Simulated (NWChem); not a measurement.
## Molecular dynamics, with input and output: PH₂F (part 1 of 4)

- system: PH₂F (phosphinous fluoride(8ci,9ci))
- method: PBE/jorge-DZP, RKS (NWChem 7.3.0)

The geometry comes from this level: GFN2-xTB.

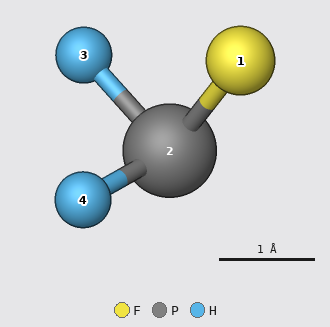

Fig. 1: The starting structure (ball-and-stick view, seen at a tilt; atoms are numbered from 1 in the order of the input). Bond lengths as drawn: F–P 1.63 Å and H–P 1.41 Å.

Key numbers

| quantity | value |
| --- | --- |
| outcome | finished |
| mean temperature over the second half | 371 K |
| trajectory | 10 frames kept, 4.83777 fs |
| potential energy (last step) | −442.157119 hartree |
| largest force (last step) | 1.710 eV/Å |
| hardware | 1 thread of AMD EPYC (Zen 5), 16 GiB of memory available, shared host |
| wall time | 4.8 s |
| peak memory | 0.11 GiB |

So short a trajectory is not equilibrated.

Input file
```
start run
title "FH2P PBE"
memory stack 880 mb heap 220 mb global 1100 mb

geometry noautosym nocenter noautoz
   load format xyz run.xyz
end

basis "ao basis" spherical bse
   * library jorge-DZP
end

basis "cd basis" spherical
   * library "weigend coulomb fitting"
end

dft
   xc xpbe96 cpbe96
   grid coarse
   mulliken
   print low
end

qmd
   nstep_nucl 10
   dt_nucl 20
   targ_temp 300
   thermostat none
   rand_seed 18622
   print_xyz 1
end

task dft qmd
```

File run.xyz
```
4
FH2P PBE
F      1.160540     0.668850    -0.222660
P     -0.072030    -0.369080    -0.479670
H     -1.053910     0.574260    -0.129560
H     -0.034600    -0.874030     0.831900
```

Launch command:
```bash
nwchem run.nw > run.out
```

Log
```
Northwest Computational Chemistry Package (NWChem) 7.3.0
             --------------------------------------------------------

           Job information
           ---------------

    nwchem branch   = 7.3.0
    use scalapack   = T
    input           = run.nw
    prefix          = run.
    data base       = ./run.db
    status          = startup
    nproc           =        1

           Memory information
           ------------------

    heap     =     28835838 doubles =      220.0 Mbytes
    stack    =    115343355 doubles =      880.0 Mbytes
    global   =    144179200 doubles =     1100.0 Mbytes (distinct from heap & stack)
    total    =    288358393 doubles =     2200.0 Mbytes
    verify   = yes
    hardfail = no

           Directory information
           ---------------------

  0 permanent = .
  0 scratch   = .

                                NWChem Input Module
                                -------------------

                                     FH2P PBE
                                     --------

 Scaling coordinates for geometry "geometry" by  1.889725989
 (inverse scale =  0.529177249)

                             Geometry "geometry" -> ""
                             -------------------------

 Output coordinates in angstroms (scale by  1.889725989 to convert to a.u.)

  No.       Tag          Charge          X              Y              Z
 ---- ---------------- ---------- -------------- -------------- --------------
    1 F                    9.0000     1.16054000     0.66885000    -0.22266000
    2 P                   15.0000    -0.07203000    -0.36908000    -0.47967000
    3 H                    1.0000    -1.05391000     0.57426000    -0.12956000
    4 H                    1.0000    -0.03460000    -0.87403000     0.83190000

      Atomic Mass
      -----------

      F                 18.998400
      P                 30.973760
      H                  1.007825

 Effective nuclear repulsion energy (a.u.)      59.6290218613

            Nuclear Dipole moment (a.u.)
            ----------------------------
        X                 Y               Z
 ---------------- ---------------- ----------------
    15.6391833089     0.3471048696   -16.0563403209

            XYZ format geometry
            -------------------
     4
 geometry
 F                     1.16054000     0.66885000    -0.22266000
 P                    -0.07203000    -0.36908000    -0.47967000
 H                    -1.05391000     0.57426000    -0.12956000
 H                    -0.03460000    -0.87403000     0.83190000

 ==============================================================================
                                internuclear distances
 ------------------------------------------------------------------------------
       center one      |      center two      | atomic units |  angstroms
 ------------------------------------------------------------------------------
    2 P                |   1 F                |     3.08355  |     1.63174
    3 H                |   2 P                |     2.65677  |     1.40590
    4 H                |   2 P                |     2.65679  |     1.40591
 ------------------------------------------------------------------------------
                         number of included internuclear distances:          3
 ==============================================================================

 ==============================================================================
                                 internuclear angles
 ------------------------------------------------------------------------------
        center 1       |       center 2       |       center 3       |  degrees
 ------------------------------------------------------------------------------
    1 F                |   2 P                |   3 H                |    93.53
    1 F                |   2 P                |   4 H                |    93.52
    3 H                |   2 P                |   4 H                |    91.56
 ------------------------------------------------------------------------------
                            number of included internuclear angles:          3
 ==============================================================================

 Summary of "ao basis" -> "" (spherical)
 ------------------------------------------------------------------------------
       Tag                 Description            Shells   Functions and Types
 ---------------- ------------------------------  ------  ---------------------
 *                         jorge-DZP                  on all atoms

 Summary of "cd basis" -> "" (spherical)
 ------------------------------------------------------------------------------
       Tag                 Description            Shells   Functions and Types
 ---------------- ------------------------------  ------  ---------------------
 *                  weigend coulomb fitting           on all atoms

  pbe96 is a nonlocal functional; adding pw91lda local functional.
  Ext forces = none

                                 NWChem QMD Module
                                 -----------------

                                QMD Run Parameters
                                ------------------

    No. of nuclear steps:                  10
       Nuclear time step:               20.00
        Target temp. (K):              300.00
              Thermostat:                none
             Random seed:              -18622
      Nuclear integrator:     velocity-verlet
  do_linear  F
 no velocities found in input
       Current temp. (K):              534.13

                                 NWChem DFT Module
                                 -----------------

                                     FH2P PBE

                      Basis "ao basis" -> "ao basis" (spherical)
                      -----
  [basis functions not shown]

 Summary of "ao basis" -> "ao basis" (spherical)
 ------------------------------------------------------------------------------
       Tag                 Description            Shells   Functions and Types
 ---------------- ------------------------------  ------  ---------------------
 F                         jorge-DZP                 7       15   4s2p1d
 P                         jorge-DZP                12       24   7s4p1d
 H                         jorge-DZP                 3        5   2s1p

                      Basis "cd basis" -> "cd basis" (spherical)
                      -----
  [basis functions not shown]

 Summary of "cd basis" -> "cd basis" (spherical)
 ------------------------------------------------------------------------------
       Tag                 Description            Shells   Functions and Types
 ---------------- ------------------------------  ------  ---------------------
 F                  weigend coulomb fitting         15       49   6s4p3d1f1g
 P                  weigend coulomb fitting         17       51   8s4p3d1f1g
 H                  weigend coulomb fitting          5       11   3s1p1d

  Caching 1-el integrals
   Time after variat. SCF:      0.1

     ---------------------------------------------
      Total Density - Mulliken Population Analysis
     ---------------------------------------------

    Atom       Charge   Shell Charges
 -----------   ------   -------------------------------------------------------
    1 F    9     9.53   0.96  1.02  0.89  1.05  4.19  1.42  0.00
    2 P   15    14.50   0.33  0.76  0.75  0.15  2.00  1.05  0.66  5.45  0.62  1.42  1.16  0.15
    3 H    1     0.98   0.68  0.29  0.01
    4 H    1     0.98   0.68  0.29  0.01
   Time prior to 1st pass:      0.1

           Memory utilization after 1st SCF pass:
           Heap Space remaining (MW):        0.00                 507
          Stack Space remaining (MW):      115.14           115144732

   convergence    iter        energy       DeltaE   RMS-Dens  Diis-err    time
 ---------------- ----- ----------------- --------- --------- ---------  ------
 d= 0,ls=0.0,diis     1   -442.1032257759 -5.02D+02  2.39D-02  2.49D+00     0.2
 d= 0,ls=0.0,diis     2   -441.9687034187  1.35D-01  2.44D-02  1.99D+00     0.2
 d= 0,ls=0.0,diis     3   -442.0628595344 -9.42D-02  1.00D-02  1.00D+00     0.2
 d= 0,ls=0.0,diis     4   -442.1557547680 -9.29D-02  2.58D-03  9.83D-03     0.3
 d= 0,ls=0.0,diis     5   -442.1567227748 -9.68D-04  9.13D-04  1.24D-03     0.3
  Resetting Diis
 d= 0,ls=0.0,diis     6   -442.1568602665 -1.37D-04  2.08D-04  1.00D-04     0.3
 d= 0,ls=0.0,diis     7   -442.1568748916 -1.46D-05  6.07D-05  3.20D-06     0.4
 d= 0,ls=0.0,diis     8   -442.1568744604  4.31D-07  3.35D-05  8.46D-06     0.4
 d= 0,ls=0.0,diis     9   -442.1568753226 -8.62D-07  9.93D-06  2.74D-07     0.4

         Total DFT energy =     -442.156875322628
      One electron energy =     -731.113293232436
           Coulomb energy =      263.530945883560
    Exchange-Corr. energy =      -34.203549835098
 Nuclear repulsion energy =       59.629021861347

 Numeric. integr. density =       25.999993663585

     Total iterative time =      0.3s

     ---------------------------------------------
      Total Density - Mulliken Population Analysis
     ---------------------------------------------

    Atom       Charge   Shell Charges
 -----------   ------   -------------------------------------------------------
    1 F    9     9.32   0.95  1.02  0.89  1.06  3.99  1.40  0.00
    2 P   15    14.70   0.33  0.75  0.75  0.15  1.99  1.15  0.59  5.44  0.66  1.65  1.01  0.23
    3 H    1     0.99   0.74  0.24  0.02
    4 H    1     0.99   0.74  0.24  0.02

     -------------------------------------------
      Total Density - Lowdin Population Analysis
     -------------------------------------------

    Atom       Charge   Shell Charges
 -----------   ------   -------------------------------------------------------
    1 F    9     9.23   1.00  0.98  0.85  0.93  3.79  1.67  0.01
    2 P   15    14.72   0.37  0.76  0.66  0.42  1.71  0.86  0.65  5.07  1.09  1.47  1.32  0.34
    3 H    1     1.03   0.65  0.33  0.04
    4 H    1     1.03   0.65  0.33  0.04
  int_init: cando_txs set to always be  F
  intd_init: cando_txs set to always be  F

                         DFT ENERGY GRADIENTS

    atom               coordinates                        gradient
                 x          y          z           x          y          z
   1 F       2.193103   1.263943  -0.420766   -0.025193  -0.016214   0.002293
   2 P      -0.136117  -0.697460  -0.906445    0.002357   0.013745   0.018188
   3 H      -1.991601   1.085194  -0.244833    0.018382  -0.008668  -0.003672
   4 H      -0.065385  -1.651677   1.572063    0.004454   0.011137  -0.016809

                                 NWChem DFT Module
                                 -----------------

                                     FH2P PBE

  Caching 1-el integrals
   Time after variat. SCF:      0.6

     ---------------------------------------------
      Total Density - Mulliken Population Analysis
     ---------------------------------------------

    Atom       Charge   Shell Charges
 -----------   ------   -------------------------------------------------------
    1 F    9     9.32   0.95  1.02  0.89  1.06  3.99  1.40  0.00
    2 P   15    14.70   0.33  0.75  0.75  0.15  1.99  1.15  0.59  5.44  0.66  1.65  1.01  0.23
    3 H    1     0.99   0.74  0.24  0.02
    4 H    1     0.99   0.74  0.24  0.02
   Time prior to 1st pass:      0.6

           Memory utilization after 1st SCF pass:
           Heap Space remaining (MW):        0.00                 507
          Stack Space remaining (MW):      115.14           115144732

   convergence    iter        energy       DeltaE   RMS-Dens  Diis-err    time
 ---------------- ----- ----------------- --------- --------- ---------  ------
 d= 0,ls=0.0,diis     1   -442.1554857846 -5.02D+02  4.59D-04  2.62D-04     0.7
 d= 0,ls=0.0,diis     2   -442.1555177763 -3.20D-05  1.56D-04  2.56D-05     0.7
 d= 0,ls=0.0,diis     3   -442.1555178351 -5.88D-08  7.97D-05  3.90D-05     0.8
 d= 0,ls=0.0,diis     4   -442.1555218771 -4.04D-06  1.77D-05  1.97D-06     0.8
 d= 0,ls=0.0,diis     5   -442.1555220915 -2.14D-07  5.02D-06  2.08D-08     0.8

         Total DFT energy =     -442.155522091532
      One electron energy =     -731.466612048735
           Coulomb energy =      263.718884527073
    Exchange-Corr. energy =      -34.211707877025
 Nuclear repulsion energy =       59.803913307156

 Numeric. integr. density =       25.999979179320

     Total iterative time =      0.2s

     ---------------------------------------------
      Total Density - Mulliken Population Analysis
     ---------------------------------------------

    Atom       Charge   Shell Charges
 -----------   ------   -------------------------------------------------------
    1 F    9     9.32   0.95  1.02  0.89  1.06  3.99  1.40  0.00
    2 P   15    14.69   0.33  0.75  0.75  0.15  1.99  1.15  0.58  5.44  0.66  1.65  1.01  0.23
    3 H    1     0.99   0.74  0.23  0.02
    4 H    1     0.99   0.74  0.23  0.02

     -------------------------------------------
      Total Density - Lowdin Population Analysis
     -------------------------------------------

    Atom       Charge   Shell Charges
 -----------   ------   -------------------------------------------------------
    1 F    9     9.23   1.00  0.98  0.85  0.93  3.79  1.67  0.01
    2 P   15    14.72   0.37  0.76  0.66  0.42  1.71  0.86  0.64  5.07  1.09  1.48  1.31  0.34
    3 H    1     1.03   0.65  0.33  0.05
    4 H    1     1.03   0.65  0.33  0.05
  int_init: cando_txs set to always be  F
  intd_init: cando_txs set to always be  F

                         DFT ENERGY GRADIENTS

    atom               coordinates                        gradient
                 x          y          z           x          y          z
   1 F       2.191666   1.262112  -0.420137   -0.026388  -0.017412   0.002756
   2 P      -0.136154  -0.696641  -0.906336   -0.000920   0.016284   0.024209
   3 H      -1.974036   1.066607  -0.243949    0.022781  -0.012882  -0.004798
   4 H      -0.054737  -1.623724   1.555956    0.004527   0.014009  -0.022168

            QMD Run Information
            -------------------
  Kin. energy (a.u.):        1            0.003735
  Pot. energy (a.u.):        1         -442.155522
  Tot. energy (a.u.):        1         -442.151787
  Target temp. (K)  :        1              300.00
  Current temp. (K) :        1              393.14
  Dipole (a.u.)     :        1  -5.447861E-01  -2.694755E-01   1.678176E-01

                                 NWChem DFT Module
                                 -----------------

                                     FH2P PBE

  Caching 1-el integrals
   Time after variat. SCF:      1.0
```
